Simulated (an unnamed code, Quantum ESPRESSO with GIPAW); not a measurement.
# Telling kinds of lithium apart in Li₁₄Al₄Si₅O₂₃ glass

Aluminosilicate glass of composition Li₁₄Al₄Si₅O₂₃, as a cell of 46 atoms that classical molecular dynamics quenched from the melt and PBE relaxed. Each point is one Li atom, with its shielding from a GIPAW calculation (PBE, Quantum ESPRESSO), turned into a shift against Li⁺ in water by a line through measured crystals, and its coupling from the field gradient by the unnamed code. The number in square brackets counts the bonded anions.

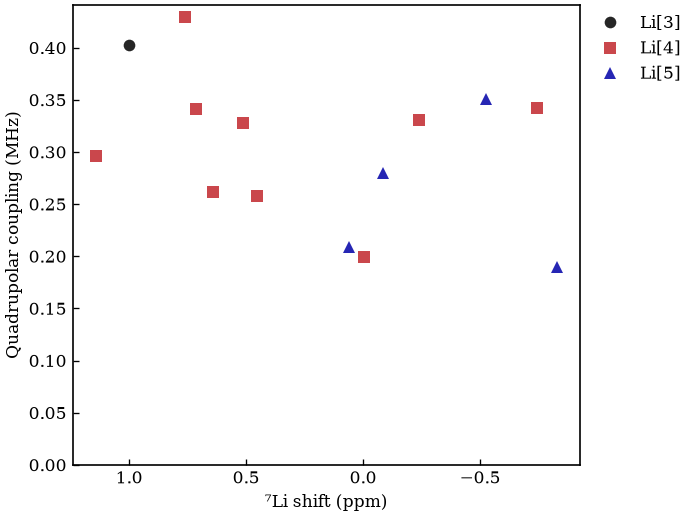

Li[4] averages 0.4 ppm and Li[5] −0.3 ppm. They overlap on this axis, so a line's position alone doesn't always tell them apart. The cell is small and was cooled many orders of magnitude faster than a real melt, so the shares of the kinds of atom aren't those of the real glass; how the kinds differ is what it shows.

Measured cost of this study's runs, whether or not they are used above (PBE, Li14Al4Si5O23, 46 atoms), on shared hosts:

| program | run | k-mesh | cutoff | hardware | wall time |
| --- | --- | --- | --- | --- | --- |
| unnamed code | cell relaxation | 2×2×2 | 420 eV | 4 threads of Arm Neoverse V2 | 1.7 min |
| unnamed code | SCF and fields at the nuclei | 2×2×2 | 420 eV | 4 threads of Arm Neoverse V2 | 16 s |

Each time is that of one step. Some steps read the files of earlier runs, which need not all be listed here.

[This study's Quantum ESPRESSO runs used a patched development version (8.0dev).]
